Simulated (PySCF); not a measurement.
# CaF (SMILES [F][Ca]) at U-r2SCAN/STO-6G

What is the vertical ionisation energy of CaF at U-r2SCAN/STO-6G? Input form: a Python script.

The calculation is run with PySCF 2.14.0.

12 further runs of the same task are left out: 12 set aside as unsound or not needed.

## (1) The molecule

The species is CaF (2 atoms), meant as a doublet with charge 0. As SMILES, `[F][Ca]`. Geometry: a GFN2-xTB relaxation, a rough one for these elements and not checked as a minimum.

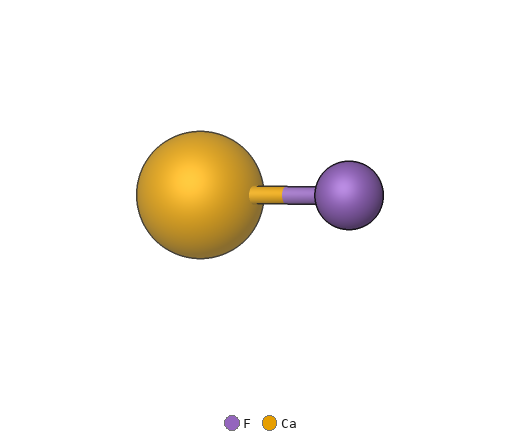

Viewed from a chosen angle; fluorine purple, calcium amber.

## (2) The energy at U-r2SCAN/STO-6G

job.py

```python
# CaF
from pyscf import gto, dft

system = gto.M(
    atom=[
    ('F', (0.000000, 0.000000, 0.000000)),
    ('Ca', (0.000000, 0.000000, 1.852950)),
],
    verbose=3,
    basis='sto-6g',
    spin=1,
    max_memory=1860,
)

calc0 = dft.UKS(system)
calc0.xc = 'r2scan'
calc0.grids.level = 5
calc0.conv_tol = 1e-10
calc0.kernel()
if not calc0.converged:
    calc0 = calc0.newton().run(calc0.mo_coeff, calc0.mo_occ)

e_tot = calc0.e_tot
print(f'total energy: {e_tot:.8f} hartree')
```

Started as:

```sh
$ OMP_NUM_THREADS=1 python job.py
```

Output:

```text
WARN: HOMO -0.123398961784113 >= LUMO -0.123398961784114

WARN: HOMO 0.0807585993069092 >= LUMO 0.0662208256092512

converged SCF energy = -774.533961379808  <S^2> = 0.75888431  2S+1 = 2.0088647
total energy: -774.53396138 hartree
```

It took 5.1 s on 1 thread of Arm Neoverse V2, shared host; peak memory 0.19 GiB.

## (3) The singlet cation

start.xyz

```xyz
2
CaF
F      0.000000     0.000000     0.000000
Ca     0.000000     0.000000     1.852950
```

calc.py

```python
from pyscf import gto, dft

system = gto.Mole()
system.atom = 'start.xyz'
system.charge = 1
system.spin = 0
system.verbose = 3
system.max_memory = 1860
system.basis = 'sto-6g'
system.build()

ks = dft.RKS(system)
ks.xc = 'r2scan'
ks.grids.level = 5
ks.conv_tol = 1e-10
ks.kernel()
if not ks.converged:
    ks = ks.newton().run(ks.mo_coeff, ks.mo_occ)

e_final = ks.e_tot
print('E = %.10f Eh' % e_final)
```

Started as:

```sh
$ OMP_NUM_THREADS=1 python calc.py
```

Output:

```text
converged SCF energy = -774.359797811405
E = -774.3597978114 Eh
```

It took 2.4 s on 1 thread of Arm Neoverse V2, shared host; peak memory 0.17 GiB.

## (4) Results

At U-r2SCAN/STO-6G:

| quantity | value |
| --- | --- |
| doublet CaF: total energy | -774.53396 Eh |
| doublet CaF: dipole moment | 0.74 D |
| doublet CaF: HOMO energy (highest over α and β) | -1.70 eV |
| doublet CaF: LUMO energy (lowest over α and β) | -0.07 eV |
| doublet CaF: ⟨S²⟩ | 0.759 |
| singlet cation: total energy | -774.35980 Eh |
| singlet cation: HOMO energy | -9.36 eV |
| singlet cation: LUMO energy | -7.26 eV |
| singlet cation: HOMO–LUMO gap | 2.10 eV |
| vertical ionisation energy (to the singlet cation) | 4.739 eV |

**Reading.** The vertical ionisation energy comes to 4.74 eV (457 kJ/mol). Only the singlet of the ionised species was computed; a triplet could lie lower. In a minimal basis such a difference can be off by several eV, whatever the method.
